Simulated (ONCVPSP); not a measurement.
Pseudopotential generation for Tl

Thallium (Tl, Z = 81), core [Xe] 4f14 5d10, reference valence 6s1.75 6p1.25, valence charge 3. Level asked for: ONCV potential, PBE, fully relativistic, made with ONCVPSP 4.0.1.

### The input
```
# ATOM AND REFERENCE CONFIGURATION
# atsym  z   nc   nv     iexc    psfile
  Tl 81.00   13    2        4      upf
#
#   n    l    f
    1    0    2.00
    2    0    2.00
    2    1    6.00
    3    0    2.00
    3    1    6.00
    3    2   10.00
    4    0    2.00
    4    1    6.00
    4    2   10.00
    4    3   14.00
    5    0    2.00
    5    1    6.00
    5    2   10.00
    6    0    1.75
    6    1    1.25
#
# PSEUDOPOTENTIAL AND OPTIMIZATION
# lmax
    2
#
#   l,   rc,      ep,       ncon, nbas, qcut
    0    1.95    0.00    4    8    4.10
    1    2.45    0.00    3    8    2.90
    2    2.50    0.02    4    7    4.40
#
# LOCAL POTENTIAL
# lloc, lpopt,  rc(5),   dvloc0
    4    3    1.65    0.00
#
# VANDERBILT-KLEINMAN-BYLANDER PROJECTORs
# l, nproj, debl
    0    3    2.10
    1    2    3.20
    2    2    0.30
#
# MODEL CORE CHARGE
# icmod, fcfact, rcfact
    2    0.65    0.95
#
# LOG DERIVATIVE ANALYSIS
# epsh1, epsh2, depsh
   -2.00    5.00    0.02
#
# OUTPUT GRID
# rlmax, drl
    6.00    0.01
#
# TEST CONFIGURATIONS
# ncnf
    4
# nvcnf
#   n    l    f
    2
    6    0    2.00
    6    1    1.00
#
    2
    6    0    2.00
    6    1    0.00
#
    2
    6    0    1.00
    6    1    0.00
#
    2
    6    0    1.00
    6    1    1.00
#
```

Hardware: 1 CPU thread, shared host.

Command:
```bash
oncvpspr.x < Tl.dat > Tl.out
```

### Output (extracts)
```
ONCVPSP  (Optimized Norm-Conservinng Vanderbilt PSeudopotential)
relativistic version 4.0.1

#   n    l    f        energy (Ha)
    1    0    2.00    -3.1417334D+03
    2    0    2.00    -5.5890341D+02
    2    1    6.00    -4.6047259D+02    -5.3639710D+02
    3    0    2.00    -1.3340074D+02
    3    1    6.00    -1.0639447D+02    -1.2327425D+02
    3    2   10.00    -8.6125598D+01    -8.9729395D+01
    4    0    2.00    -2.9785832D+01
    4    1    6.00    -2.1322639D+01    -2.5426316D+01
    4    2   10.00    -1.3455174D+01    -1.4220582D+01
    4    3   14.00    -4.1195102D+00    -4.2885008D+00
    5    0    2.00    -4.8180879D+00
    5    1    6.00    -2.6138449D+00    -3.3567450D+00
    5    2   10.00    -5.5303406D-01    -6.3393375D-01
    6    0    1.75    -3.6187633D-01
    6    1    1.25    -8.4804391D-02    -1.2450326D-01

Reference configufation results
  iterations    24
  all-electron total energy (Ha)   -2.02887939D+04

Begin loop to  construct optimized pseudo wave functions
and semi-local pseudopoentials for all angular momenta

   Wellstate for l =  0  n =  8 kap= -1
     eigenvalue =   1.7381
     asymptotic potential =   2.2381
     half-point radius =  4.4000

   Wellstate for l =  0  n =  9 kap= -1
     eigenvalue =   3.8381
     asymptotic potential =   4.3381
     half-point radius =  4.0382

Calculating optimized projector #   1

 for l=   0

    Fraction of norm inside rc  0.294523
    Optimizing pswf for qcut=   4.10 a_B^-1,  ecut=   8.40 Ha
    Residual kinetic energy error=  5.69D-05 Ha
 ERROR pspot:  first pseudo wave function has node,          program will stop
 ERROR pspot: try changing psp parameters for this l
```

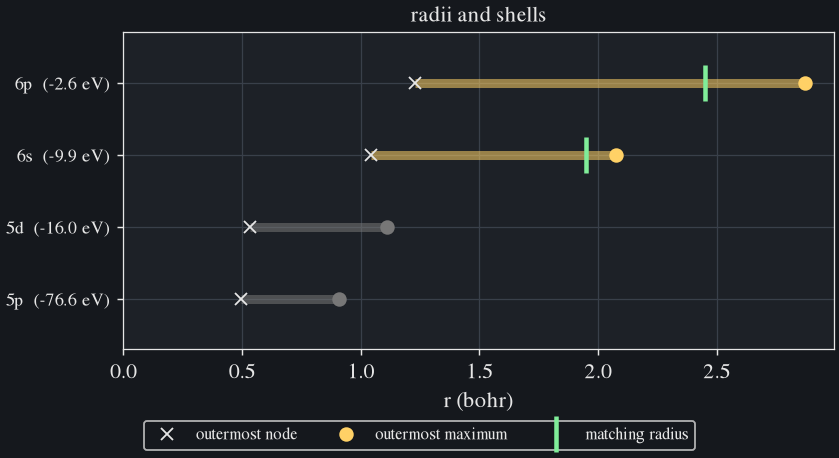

*Outer shells of the all-electron reference atom: each bar runs from the outermost node (or the nucleus) to the outermost maximum of u(r); the tick is the radius chosen for the pseudo-wave. Shells without a tick have no pseudo-wave of their own. Levels, nodes and maxima are from ld1.x, scalar-relativistic.*

- Radii against the shells: 6s: 1.95 bohr, between node and maximum; 6p: 2.45 bohr, between node and maximum.

### Outcome

- outcome: ended with an error

### Diagnosis

The generator stopped with the message “ERROR pspot: first pseudo wave function has node, program will stop”. In words: the optimised pseudo-wave of the first projector has a node, so the radial equation cannot be inverted for a potential. It was at work on the s channel when it stopped.

Time and hardware: the ONCVPSP run behind this lasted 0.47 s of wall time on one thread (processor not recorded).
